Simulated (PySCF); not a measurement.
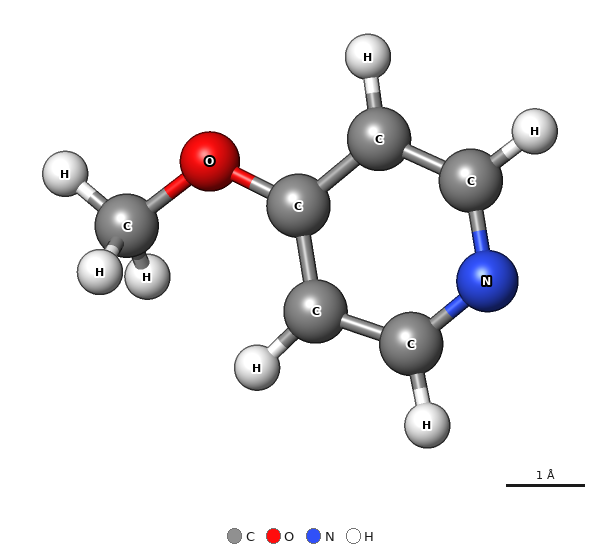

**Figure 1.** The input geometry (ball-and-stick view, seen at a tilt). Bond lengths as drawn: C–C 1.38 to 1.40 Å, C–H 1.08 to 1.09 Å, C–N 1.32 Å and C–O 1.35 to 1.41 Å.

Excited-state calculation of C$_{6}$H$_{7}$NO

- system: C$_{6}$H$_{7}$NO (4-methoxypyridine)
- method: TDA wB97X-D/6-31G*, vertical, gas phase, core orbitals frozen in the response (PySCF 2.14.0)

Some settings of this run were made unusual or wrong on purpose. The geometry comes from this level: GFN2-xTB.

## Output
```
final grid: 127056 points
cycle   1  E = -221.2251569039  dE =  7.652e+01  |g| = 1.235e+01  |ddm| = 1.041e+02
cycle   2  E = -228.3320672311  dE = -7.107e+00  |g| = 1.339e+01  |ddm| = 1.043e+02
cycle   3  E = -317.8625910341  dE = -8.953e+01  |g| = 1.031e+01  |ddm| = 2.154e+01
cycle   4  E = -343.0907594307  dE = -2.523e+01  |g| = 7.139e+00  |ddm| = 3.306e+01
cycle   5  E = -349.1392277623  dE = -6.048e+00  |g| = 5.193e+00  |ddm| = 3.249e+01
cycle   6  E = -360.2166125707  dE = -1.108e+01  |g| = 2.472e+00  |ddm| = 1.449e+01
cycle   7  E = -362.3938496922  dE = -2.177e+00  |g| = 9.107e-01  |ddm| = 2.496e+00
cycle   8  E = -362.5773094377  dE = -1.835e-01  |g| = 5.973e-01  |ddm| = 9.940e-01
cycle   9  E = -362.6653434354  dE = -8.803e-02  |g| = 1.455e-01  |ddm| = 5.381e-01
cycle  10  E = -362.6742409853  dE = -8.898e-03  |g| = 4.379e-02  |ddm| = 2.354e-01
cycle  11  E = -362.6747476442  dE = -5.067e-04  |g| = 3.443e-02  |ddm| = 7.501e-02
cycle  12  E = -362.6750003688  dE = -2.527e-04  |g| = 1.281e-02  |ddm| = 3.568e-02
cycle  13  E = -362.6750450578  dE = -4.469e-05  |g| = 5.492e-03  |ddm| = 1.818e-02
cycle  14  E = -362.6750543848  dE = -9.327e-06  |g| = 1.476e-03  |ddm| = 1.115e-02
cycle  15  E = -362.6750551535  dE = -7.688e-07  |g| = 4.360e-04  |ddm| = 2.355e-03
cycle  16  E = -362.6750552142  dE = -6.071e-08  |g| = 1.643e-04  |ddm| = 6.767e-04
cycle  17  E = -362.6750552239  dE = -9.665e-09  |g| = 6.687e-05  |ddm| = 2.405e-04
cycle  18  E = -362.6750552254  dE = -1.524e-09  |g| = 2.403e-05  |ddm| = 1.173e-04
cycle  19  E = -362.6750552256  dE = -1.941e-10  |g| = 7.897e-06  |ddm| = 3.145e-05
converged SCF energy = -362.6750552256

Static polarisability (au): isotropic 65.458, principal 32.338 74.406 89.631

Singlet excitations
state   eV       nm        f      main configurations
  1   5.4533    227.4   0.00062   H-1->L 0.95
```

This output came from the following input.

## Input
```
{"job": {"kind": "uv", "xc": "wB97X-D", "basis": "6-31G*", "nstates": 1, "ntriplets": 0, "tda": true, "scf": {"aux": "def2-universal-jfit", "guess": "1e", "max_cycle": 56}}, "charge": 0, "multiplicity": 1}
C      2.474100    -0.061636     0.183593
O      1.414812     0.862232     0.088586
C      0.148851     0.392292     0.003123
C     -0.869512     1.346812    -0.079945
C     -2.176154     0.913490    -0.171953
N     -2.528570    -0.363645    -0.183967
C     -1.564540    -1.260819    -0.103450
C     -0.216466    -0.951641    -0.008893
H      2.526412    -0.703748    -0.701118
H      3.381151     0.536952     0.247182
H      2.384519    -0.681753     1.081009
H     -0.614833     2.393939    -0.071341
H     -2.989886     1.623127    -0.240460
H     -1.886511    -2.293983    -0.115725
H      0.512213    -1.743629     0.051447
```

The first line tells a small driver script what to run in PySCF; the rest is the geometry in Å.

Launch command:
```bash
OMP_NUM_THREADS=1 python <driver script> task.json out
```

## What the run reported

- outcome: converged
- total energy: −362.675055 hartree
- HOMO: −8.73 eV
- LUMO: 1.78 eV
- dipole moment: 3.17 D
- mean polarisability: 65.46 a.u.
- lowest excitation: 5.45 eV
- hardware: 1 CPU thread, shared host
- wall time: 13 s
- peak memory: 0.55 GiB

Some settings of this run were drawn to be unusual or wrong. It converged; results that depend on the unusual settings are not reference values.

Hardware: one thread of Arm Neoverse V2. The machine was shared with other jobs.
